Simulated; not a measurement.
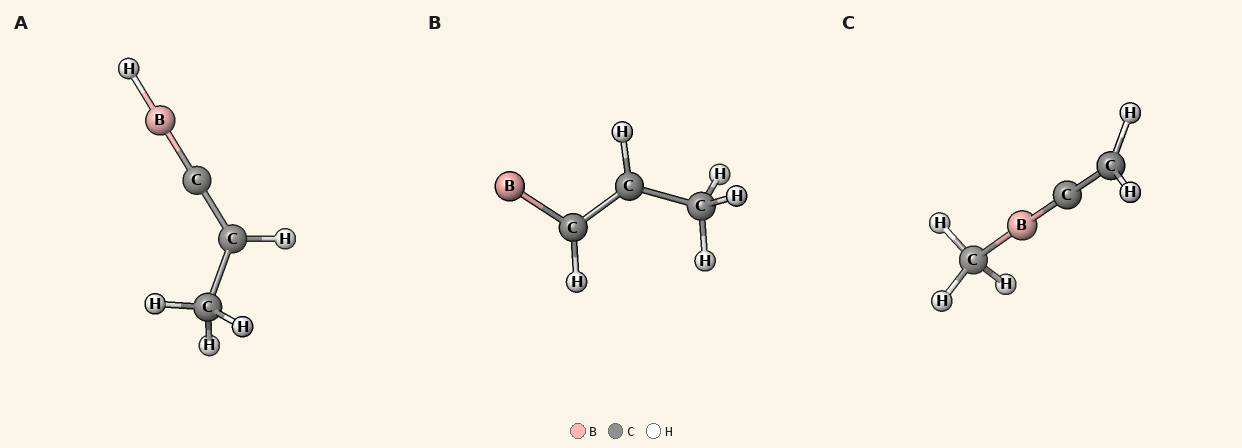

3 stationary structures of one formula. Geometries: PBE0-D4/def2-TZVP. Electronic energies: PBE0-D4/def2-TZVPP, without zero-point energy. No frequency run is at hand to confirm each as a minimum. Each is one conformer, not always the lowest.

Question: Which is lowest in energy, and by how much?

Answer: C is lowest; A lies 36.3 kJ/mol above it, B lies 145.8 kJ/mol above it.

Cost: 3 timed runs behind this (PBE0-D4/def2-TZVPP; inputs of 9 atoms) took 1 to 2.5 s of wall time each, on 2 threads of AMD EPYC 9B45 or Arm Neoverse V2. The hosts were shared, and the program was a development build.
